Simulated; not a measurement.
# CH₂FGaIn (doublet): what the fields show

Input

```
crystal:
  periodic: [false, false, false]
  atoms:
    - {symbol: C, position_ang: [-0.755600, -1.252928, -1.115109]}
    - {symbol: F, position_ang: [-2.193418, -0.128372, 1.065276]}
    - {symbol: Ga, position_ang: [-0.440493, -0.866838, 0.854117]}
    - {symbol: In, position_ang: [-2.943067, -0.399864, -1.106345]}
    - {symbol: H, position_ang: [-0.658292, -2.331881, -1.344766]}
    - {symbol: H, position_ang: [-0.031992, -0.717880, -1.760518]}
basis:
  gaussian: {orbitals: def2-TZVPD}
output: {forces: true, orbitals: {seedname: orbitals}}
total_charge: 0
magnetization: {spin_polarized: true, initial_magnetization: 1}
hamiltonian: {xc: {name: PBE0}}
```

Launched as:

```sh
dft run input.yaml --threads 2 --pin off --max-ram 4350MiB --events-out events.jsonl --progress --plain --runs-dir runs
```

Geometry: PBE0-D3(BJ)/def2-SVP; core potentials replace the inner electrons of In.

Theory: isolated molecule in a Gaussian basis; Kohn-Sham density functional theory, functional PBE0.

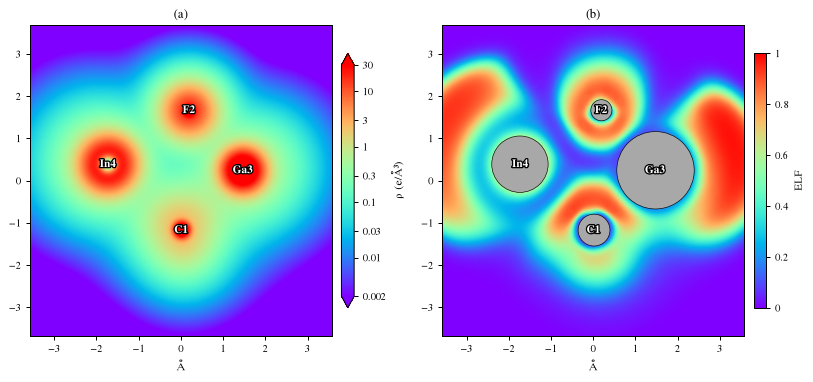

Figure 1. (a) electron density; (b) ELF on the plane of atoms C1, In4 and F2. Grey discs cover the atomic cores in the ELF map.

Describe what can be read from this map.

Answer. The plane passes through C, F, Ga and In nuclei.
Ga–F (1.91 Å): ρ at the midpoint is about 0.59 e/Å³; the ELF peaks at about 0.85 in the valence shell of F, 0.6 Å from its nucleus, and is about 0.15 at the midpoint.
C–Ga (2.03 Å): ρ is about 0.65 e/Å³ halfway; the ELF peaks at about 0.90 in the valence shell of C, 0.7 Å from its nucleus, and is about 0.50 at the midpoint.
In–F (2.31 Å): ρ is about 0.33 e/Å³ halfway; the ELF is about 0.10 at the midpoint.
C–In (2.35 Å): ρ at the midpoint is about 0.45 e/Å³; the ELF peaks at about 0.90 in the valence shell of C, 0.6 Å from its nucleus, and drops to about 0.15 between the two atoms.
The ELF also peaks beside F2, away from the bonds: non-bonding electrons, paired or unpaired.

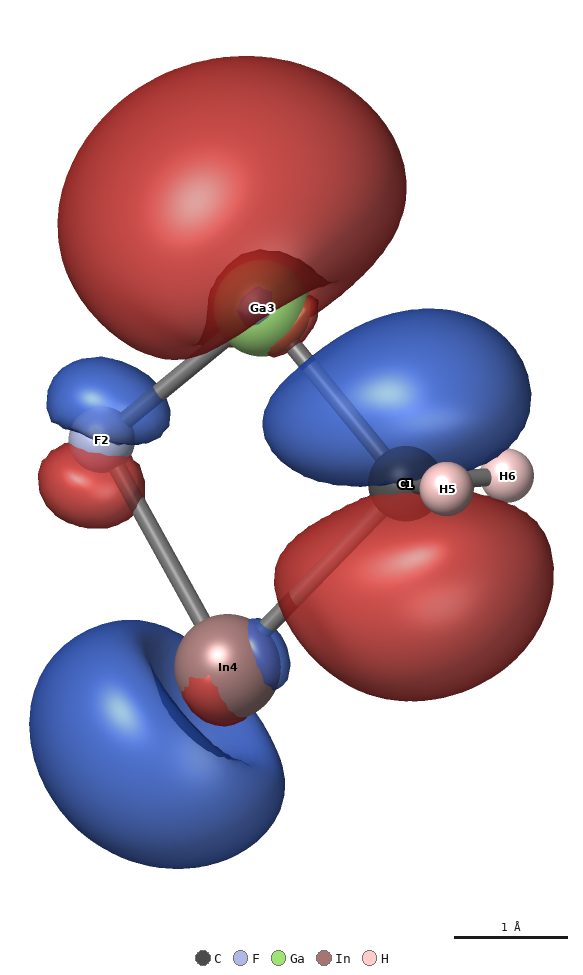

Figure 2. One frontier orbital at ±0.08 Å⁻³ᐟ² (blue and red are the two phases), seen at a tilt.

Which orbital is it: HOMO (β) or LUMO (β)?

Answer. The LUMO (β), at −2.82 eV. Its weight (Hirshfeld) is mainly on Ga3 (about 45 %), C1 (about 30 %) and In4 (about 20 %).

The run behind this (6 atoms in its input) took 15 s on 2 threads of Arm Neoverse V2. The host was shared, so the time is rough. The program was a development build.
